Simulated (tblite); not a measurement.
```xyz
14
charge 0, multiplicity 1
O     2.9739    0.8864   -0.1388
N     2.3353   -0.1324   -0.0013
O     2.8074   -1.2373    0.1397
C     0.8914   -0.0179   -0.0063
C     0.3060    1.2317   -0.1630
C    -1.0740    1.3305   -0.1651
C    -1.8573    0.1981   -0.0128
C    -1.2506   -1.0413    0.1417
Br   -2.3277   -2.5924    0.3490
C     0.1267   -1.1663    0.1470
H     0.9358    2.0998   -0.2797
H    -1.5449    2.2932   -0.2860
H    -2.9337    0.2714   -0.0127
H     0.6109   -2.1239    0.2663
```

Describe the molecule in this file.

Formula C₆H₄BrNO₂. SMILES: `O=[N+]([O-])c1cccc(Br)c1`. Independent rings (smallest set): 1 of 6 members, 1 of them aromatic. Among its groups: C–Br bond. This geometry has Cs symmetry. All atoms lie on one plane. Coordination: 1 N trigonal planar; 6 C trigonal planar.

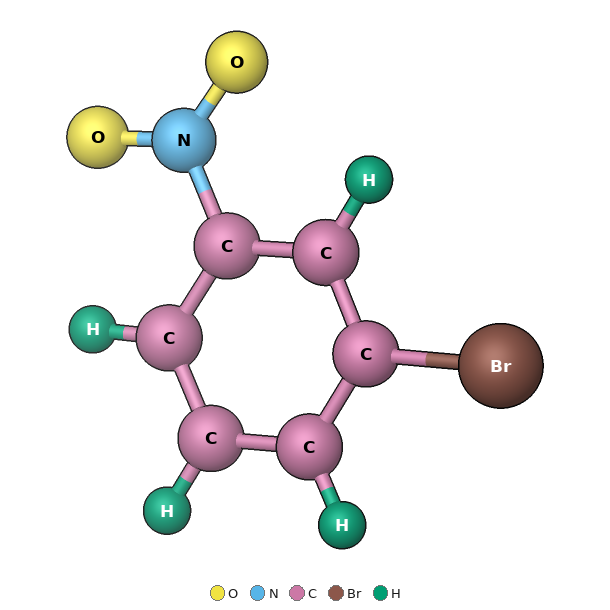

Simulated data, not a measurement (program: tblite).

The GFN2-xTB harmonic vibrations run behind this (14 atoms in its input) took 0.43 s of wall time on one thread of Intel Xeon 6975P-C, with a peak memory of 0.18 GiB. The host was shared, so the time is rough.
